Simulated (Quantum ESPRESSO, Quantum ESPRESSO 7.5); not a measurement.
# Cl-SiSi-Cl chair, 1 layer: a series in biaxial strain

Wanted: a table for Cl-SiSi-Cl chair, 1 layer against biaxial strain, and what can be fitted to it.

Main program and level: Quantum ESPRESSO 7.5; plane-wave DFT, PBE, GBRV ultrasoft pseudopotentials.

## (1) Starting point

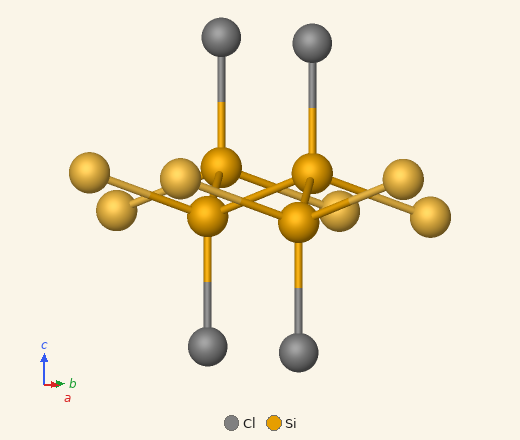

Start, viewed from the side, with the c axis up; chlorine grey, silicon orange. 2×1×1 cells are drawn. Some periodic images of atoms are drawn too.

The cell holds 4 atoms: 2 Cl and 2 Si. Cell: a = 3.663 Å, b = 3.663 Å, c = 20.000 Å, α = 90.0°, β = 90.0°, γ = 120.0°. Vacuum lies along c.

Set-up: Cell and atoms are first relaxed; each strained cell is then held and the atoms relax in it. A periodic run with 15 Å of vacuum in the starting cell gives the vacuum levels, and bands follow along a path.

Members -2, -1, 0, 1 and 2 took the same steps and show in the table alone.

This sheet is a model structure: its symmetry is held, and its stability is not tested here.

## (2) Relaxing cell and ions of the reference

What the set-up leaves free in this member is relaxed.

Input file ref.relax.in:

```
&control
  prefix = 'ref.relax'
  outdir = './out'
  pseudo_dir = './pseudo'
  nstep = 80
  forc_conv_thr = 0.0004
  calculation = 'vc-relax'
  etot_conv_thr = 1e-06
/
&system
  ibrav = 0
  nat = 4
  ntyp = 2
  ecutwfc = 50
  ecutrho = 250
  occupations = 'smearing'
  smearing = 'fd'
  degauss = 0.004
/
&electrons
  conv_thr = 1e-09
  mixing_beta = 0.4
  electron_maxstep = 120
  mixing_mode = 'plain'
/
&ions
/
&cell
  cell_dofree = '2Dxy'
  press_conv_thr = 0.3
/
ATOMIC_SPECIES
  Cl  35.4500  cl_pbe_v1.4.uspp.F.UPF
  Si  28.0850  si_pbe_v1.uspp.F.UPF
CELL_PARAMETERS angstrom
  3.66300000000000 0.00000000000000 0.00000000000000
  -1.83150000000000 3.17225105406240 0.00000000000000
  0.00000000000000 0.00000000000000 20.00000000000000
ATOMIC_POSITIONS crystal
  Cl  0.666666666700 0.333333333300 0.375000000000
  Si  0.666666666700 0.333333333300 0.481500000000
  Si  0.333333333300 0.666666666700 0.518500000000
  Cl  0.333333333300 0.666666666700 0.625000000000
K_POINTS automatic
  12 12 1 0 0 0
```

Command:

```console
> OMP_NUM_THREADS=1 mpirun -n 4 pw.x -nk 4 -in ref.relax.in > ref.relax.out
```

The program printed:

```text
Program PWSCF v.7.5 starts
[citation notice left out]

     Parallel version (MPI & OpenMP), running on       4 processor cores
     Number of MPI processes:                 4
     Threads/MPI process:                     1

     MPI processes distributed on     1 nodes
[...]
Current dimensions of program PWSCF are:
     Max number of different atomic species (ntypx) = 10
     Max number of k-points (npk) =  40000
     Max angular momentum in pseudopotentials (lmaxx) =  4
     Message from routine setup:
     using ibrav=0 with symmetry is DISCOURAGED, use correct ibrav instead

     K-points division:     npool     =       4
     Subspace diagonalization in iterative solution of the eigenvalue problem:
     a serial algorithm will be used

     G-vector sticks info
     --------------------
     sticks:   dense  smooth     PW     G-vecs:    dense   smooth      PW
     Sum         823     661    199               104777    74955   12087

     Using Slab Decomposition

     bravais-lattice index     =            0
     lattice parameter (alat)  =       6.9221  a.u.
     unit-cell volume          =    1568.3069 (a.u.)^3
     number of atoms/cell      =            4
     number of atomic types    =            2
     number of electrons       =        22.00
     number of Kohn-Sham states=           15
     kinetic-energy cutoff     =      50.0000  Ry
     charge density cutoff     =     250.0000  Ry
     scf convergence threshold =      1.0E-09
     mixing beta               =       0.4000
     number of iterations used =            8  plain     mixing
     energy convergence thresh.=      1.0E-06
     force convergence thresh. =      4.0E-04
     press convergence thresh. =      3.0E-01
     Exchange-correlation= SLA  PW   PBE  PBE
                           (   1   4   3   4   0   0   0)
     nstep                     =           80

     celldm(1)=   6.922067  celldm(2)=   0.000000  celldm(3)=   0.000000
     celldm(4)=   0.000000  celldm(5)=   0.000000  celldm(6)=   0.000000

     crystal axes: (cart. coord. in units of alat)
               a(1) = (   1.000000   0.000000   0.000000 )
               a(2) = (  -0.500000   0.866025   0.000000 )
               a(3) = (   0.000000   0.000000   5.460005 )

     reciprocal axes: (cart. coord. in units 2 pi/alat)
               b(1) = (  1.000000  0.577350 -0.000000 )
               b(2) = (  0.000000  1.154701  0.000000 )
               b(3) = (  0.000000 -0.000000  0.183150 )

     PseudoPot. # 1 for Cl read from file:
     ./pseudo/cl_pbe_v1.4.uspp.F.UPF
     Pseudo is Ultrasoft + core correction, Zval =  7.0
     Generated by new atomic code, or converted to UPF format
     Using radial grid of  909 points,  6 beta functions with:
                l(1) =   0
                l(2) =   0
                l(3) =   1
                l(4) =   1
                l(5) =   2
                l(6) =   2
     Q(r) pseudized with  8 coefficients,  rinner =    1.300   1.300   1.300
                                                       1.300   1.300

     PseudoPot. # 2 for Si read from file:
     ./pseudo/si_pbe_v1.uspp.F.UPF
     Pseudo is Ultrasoft + core correction, Zval =  4.0
     Generated by new atomic code, or converted to UPF format
     Using radial grid of  899 points,  6 beta functions with:
                l(1) =   0
                l(2) =   0
                l(3) =   1
                l(4) =   1
                l(5) =   2
                l(6) =   2
     Q(r) pseudized with  8 coefficients,  rinner =    0.900   0.900   0.900
                                                       0.900   0.900

     atomic species   valence    mass     pseudopotential
     Cl                7.00    35.45000     Cl( 1.00)
     Si                4.00    28.08500     Si( 1.00)

     12 Sym. Ops., with inversion, found

   Cartesian axes

     site n.     atom                  positions (alat units)
         1        Cl     tau(   1) = (   0.5000000   0.2886751   2.0475020  )
         2        Si     tau(   2) = (   0.5000000   0.2886751   2.6289926  )
         3        Si     tau(   3) = (  -0.0000000   0.5773503   2.8310128  )
         4        Cl     tau(   4) = (  -0.0000000   0.5773503   3.4125034  )

     number of k points=    19  Fermi-Dirac smearing, width (Ry)=  0.0040
                       cart. coord. in units 2pi/alat
        k(    1) = (   0.0000000   0.0000000   0.0000000), wk =   0.0138889
        k(    2) = (   0.0000000   0.0962250   0.0000000), wk =   0.0833333
        k(    3) = (   0.0000000   0.1924501   0.0000000), wk =   0.0833333
        k(    4) = (   0.0000000   0.2886751   0.0000000), wk =   0.0833333
        k(    5) = (   0.0000000   0.3849002   0.0000000), wk =   0.0833333
        k(    6) = (   0.0000000   0.4811252   0.0000000), wk =   0.0833333
        k(    7) = (   0.0000000  -0.5773503   0.0000000), wk =   0.0416667
        k(    8) = (   0.0833333   0.1443376   0.0000000), wk =   0.0833333
        k(    9) = (   0.0833333   0.2405626   0.0000000), wk =   0.1666667
        k(   10) = (   0.0833333   0.3367877   0.0000000), wk =   0.1666667
[...]
k(   19) = (   0.3333333   0.5773503   0.0000000), wk =   0.0277778

     Dense  grid:   104777 G-vectors     FFT dimensions: (  36,  36, 192)

     Smooth grid:    74955 G-vectors     FFT dimensions: (  32,  32, 180)

     Estimated max dynamical RAM per process >     172.78 MB

     Estimated total dynamical RAM >     614.39 MB

     Initial potential from superposition of free atoms

     starting charge      21.9986, renormalised to      22.0000

     negative rho (up, down):  2.929E-02 0.000E+00
     Starting wfcs are   16 randomized atomic wfcs

     total cpu time spent up to now is        3.3 secs

     per-process dynamical memory:    83.2 Mb

     Self-consistent Calculation

     iteration #  1     ecut=    50.00 Ry     beta= 0.40
     Davidson diagonalization with overlap
     ethr =  1.00E-02,  avg # of iterations =  3.6

     Threshold (ethr) on eigenvalues was too large:
     Diagonalizing with lowered threshold

     Davidson diagonalization with overlap
     ethr =  4.37E-04,  avg # of iterations =  2.5

     negative rho (up, down):  2.933E-02 0.000E+00

     total cpu time spent up to now is        6.1 secs

     total energy              =     -85.94177956 Ry
     estimated scf accuracy    <       0.10012938 Ry

     iteration #  2     ecut=    50.00 Ry     beta= 0.40
[...]
negative rho (up, down):  2.909E-02 0.000E+00

[...]
total energy              =     -85.93890743 Ry
[...]
negative rho (up, down):  2.863E-02 0.000E+00

     total cpu time spent up to now is       55.5 secs

     per-process dynamical memory:    89.7 Mb

     Self-consistent Calculation

     iteration #  1     ecut=    50.00 Ry     beta= 0.40
     Davidson diagonalization with overlap
     ethr =  1.00E-06,  avg # of iterations =  7.4

     negative rho (up, down):  2.866E-02 0.000E+00

     total cpu time spent up to now is       59.1 secs

     total energy              =     -85.95884019 Ry
     estimated scf accuracy    <       0.00047945 Ry

[...]
iteration #  8     ecut=    50.00 Ry     beta= 0.40
[...]
negative rho (up, down):  2.874E-02 0.000E+00

[...]
End of self-consistent calculation

[...]
the Fermi energy is    -1.0332 ev

!    total energy              =     -85.95895728 Ry
     estimated scf accuracy    <          3.0E-10 Ry
     smearing contrib. (-TS)   =      -0.00000033 Ry
     internal energy E=F+TS    =     -85.95895696 Ry

     The total energy is F=E-TS. E is the sum of the following terms:
     one-electron contribution =    -378.11848449 Ry
     hartree contribution      =     193.63181112 Ry
     xc contribution           =     -27.56928481 Ry
     ewald contribution        =     126.09700121 Ry

     convergence has been achieved in   8 iterations

     negative rho (up, down):  2.874E-02 0.000E+00

     Forces acting on atoms (cartesian axes, Ry/au):

     atom    1 type  1   force =     0.00000000    0.00000000   -0.01190640
     atom    2 type  2   force =     0.00000000    0.00000000    0.02377571
     atom    3 type  2   force =     0.00000000    0.00000000   -0.02377571
     atom    4 type  1   force =     0.00000000   -0.00000000    0.01190640

     Total force =     0.037604     Total SCF correction =     0.000062

     Computing stress (Cartesian axis) and pressure

     negative rho (up, down):  2.874E-02 0.000E+00
          total   stress  (Ry/bohr**3)                   (kbar)     P=       17.00
   0.00015101  -0.00000000   0.00000000           22.21       -0.00        0.00
   0.00000000   0.00015101   0.00000000            0.00       22.21        0.00
   0.00000000   0.00000000   0.00004473            0.00        0.00        6.58

     Energy error            =      5.7E-03 Ry
     Gradient error          =      2.4E-02 Ry/Bohr
     Cell gradient error     =      2.2E+01 kbar

     number of scf cycles    =   3
     number of bfgs steps    =   2

     enthalpy           old  =     -85.9532262627 Ry
     enthalpy           new  =     -85.9589572840 Ry

     CASE: enthalpy          _new < enthalpy          _old

     new trust radius        =       0.1098890944 bohr
     new conv_thr            =       0.0000000006 Ry

     new unit-cell volume =   1669.14153 a.u.^3 (   247.34126 Ang^3 )
     density =      0.85309 g/cm^3

CELL_PARAMETERS (angstrom)
   3.778922341  -0.000000000   0.000000000
  -1.889461171   3.272642747   0.000000000
   0.000000000   0.000000000  20.000000000

ATOMIC_POSITIONS (crystal)
Cl               0.6666666667        0.3333333333        0.3764385113
Si               0.6666666667        0.3333333333        0.4787605177
Si               0.3333333333        0.6666666667        0.5212394823
Cl               0.3333333333        0.6666666667        0.6235614887

[...]
NEW-OLD atomic charge density approx. for the potential
     New effective cutoffs (rho, wfc):  249.43   49.92

     negative rho (up, down):  2.867E-02 0.000E+00

     total cpu time spent up to now is       75.4 secs

     per-process dynamical memory:    89.7 Mb

[...]
!    total energy              =     -85.96425672 Ry
[...]
Total force =     0.053353     Total SCF correction =     0.000005
[...]
number of bfgs steps    =   3
[...]
new trust radius        =       0.1208780039 bohr
[...]
!    total energy              =     -85.96923325 Ry
[...]
Total force =     0.044849     Total SCF correction =     0.000030
[...]
number of bfgs steps    =   4
[...]
new trust radius        =       0.1813170058 bohr
[...]
!    total energy              =     -85.97334141 Ry
[...]
Total force =     0.020962     Total SCF correction =     0.000016
[...]
number of bfgs steps    =   5
[...]
new trust radius        =       0.0472281243 bohr
[...]
!    total energy              =     -85.97385571 Ry
[...]
Total force =     0.014271     Total SCF correction =     0.000035
[...]
number of bfgs steps    =   6
[...]
new trust radius        =       0.0202618358 bohr
[...]
!    total energy              =     -85.97417613 Ry
[...]
Total force =     0.010943     Total SCF correction =     0.000022
[...]
number of bfgs steps    =   7
[...]
new trust radius        =       0.0230374297 bohr
[...]
!    total energy              =     -85.97443100 Ry
[...]
Total force =     0.007757     Total SCF correction =     0.000023
[...]
number of bfgs steps    =   8
[...]
new trust radius        =       0.0128836841 bohr
[...]
!    total energy              =     -85.97450513 Ry
[...]
Total force =     0.003704     Total SCF correction =     0.000010
[...]
number of bfgs steps    =   9
[...]
new trust radius        =       0.0050006435 bohr
[...]
!    total energy              =     -85.97451506 Ry
[...]
Total force =     0.000974     Total SCF correction =     0.000015
[...]
number of bfgs steps    =  10
[...]
new trust radius        =       0.0010902627 bohr
[...]
Self-consistent Calculation

     iteration #  1     ecut=    50.00 Ry     beta= 0.40
     Davidson diagonalization with overlap
     ethr =  1.00E-06,  avg # of iterations =  2.0

     Threshold (ethr) on eigenvalues was too large:
     Diagonalizing with lowered threshold

     Davidson diagonalization with overlap
     ethr =  1.69E-09,  avg # of iterations =  2.2

     negative rho (up, down):  2.791E-02 0.000E+00

     total cpu time spent up to now is      200.2 secs

     total energy              =     -85.97451566 Ry
     estimated scf accuracy    <       0.00000034 Ry

[...]
iteration #  8     ecut=    50.00 Ry     beta= 0.40
[...]
negative rho (up, down):  2.791E-02 0.000E+00

[...]
End of self-consistent calculation

          k = 0.0000 0.0000 0.0000 (  9427 PWs)   bands (ev):

   -18.1455 -18.0019 -12.5431  -8.4330  -6.4853  -5.2125  -5.2125  -4.9089
    -4.9089  -2.5194  -2.5194  -1.2397   0.6533   0.9880   0.9880

          k = 0.0000 0.0894 0.0000 (  9381 PWs)   bands (ev):

   -18.1307 -17.9920 -12.4798  -8.4303  -6.4984  -5.4069  -5.2597  -4.9784
    -4.9236  -3.0010  -2.6209  -0.9179   0.7330   1.1346   1.2508

          k = 0.0000 0.1788 0.0000 (  9371 PWs)   bands (ev):

   -18.0897 -17.9649 -12.2915  -8.4400  -6.5469  -5.9038  -5.3827  -5.1558
    -4.9664  -3.7575  -2.8465  -0.5621   0.5029   1.9369   2.0271

          k = 0.0000 0.2681 0.0000 (  9345 PWs)   bands (ev):

   -18.0318 -17.9282 -11.9842  -8.5288  -6.6960  -6.4445  -5.5401  -5.3612
    -5.0280  -4.4019  -3.0808  -0.4947   0.4289   2.6364   2.8343

          k = 0.0000 0.3575 0.0000 (  9350 PWs)   bands (ev):

   -17.9709 -17.8929 -11.5742  -8.8168  -7.
[key lines of the parts left out:]
total energy              =     -85.97451577 Ry
the Fermi energy is    -1.8554 ev
```

It took 4.2 min on 4 MPI ranks of Intel Xeon Platinum 8488C (Sapphire Rapids), shared host; peak memory 0.83 GiB.

The steps of the relaxation:

| step | energy less that of the first step (eV) | largest force (eV/Å) | volume (Å³) |
| --- | --- | --- | --- |
| 1 | 0.0000 | 1.6335 | 232.40 |
| 2 | -0.1608 | 0.3494 | 235.68 |
| 3 | -0.2388 | 0.6113 | 240.73 |
| 4 | -0.3109 | 0.8968 | 247.34 |
| 5 | -0.3786 | 0.7878 | 254.71 |
| 6 | -0.4345 | 0.3634 | 265.97 |
| 7 | -0.4415 | 0.1947 | 268.95 |
| 8 | -0.4458 | 0.1968 | 270.23 |
| 9 | -0.4493 | 0.1242 | 270.35 |
| 10 | -0.4503 | 0.0526 | 269.70 |
| 11 | -0.4504 | 0.0162 | 269.39 |
| 12 | -0.4504 | 0.0024 | 269.37 |
| 13 | -0.4515 | 0.0024 | 269.37 |

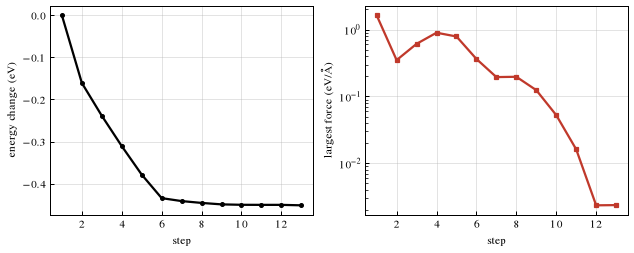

Energy and largest force along the relaxation.

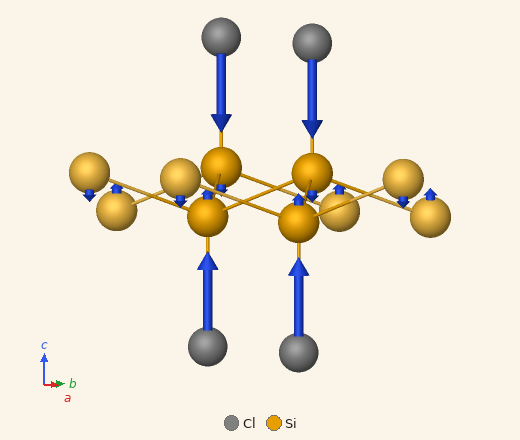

Displacements in the relaxation, exaggerated, measured against the changing cell; the longest in the cell stands for 0.06 Å. 2×1×1 cells are drawn. Some periodic images of atoms are drawn too.

| cell as run | before | after | change |
| --- | --- | --- | --- |
| a (Å) | 3.663 | 3.944 | +7.7 % |
| b (Å) | 3.663 | 3.944 | +7.7 % |

The atoms that moved most (Å, along periodic axes as changes of fractional coordinates times the final cell, across vacuum about the mean position):

| atom | dx | dy | dz | length |
| --- | --- | --- | --- | --- |
| Cl1 | 0.000 | 0.000 | 0.059 | 0.059 |
| Cl4 | 0.000 | 0.000 | -0.059 | 0.059 |
| Si3 | 0.000 | 0.000 | -0.009 | 0.009 |
| Si2 | 0.000 | 0.000 | 0.009 | 0.009 |

 The last row is no step: it is a fresh SCF in the final cell with a new plane-wave basis, -1 meV from the row before.

This step gave:

```
free energy  : -1169.7440 eV
Fermi energy : -1.851 eV
```

[end of part 1 of 7]

[Logs are printed without paths, hosts, clocks, repeated set-up lines and the standing remarks that a program may print on its own settings, such as how far it seeks lower states.]

[Hosts, paths, dates, database ids (printed as entryN), source tags and the programs' standing remarks are cut or masked in the printed files.]

[Maps of the electrostatic potential energy from the unnamed code leave out the sawtooth potential of an applied field or a dipole correction, so their vacuum need not be flat; planar profiles and work functions include it.]
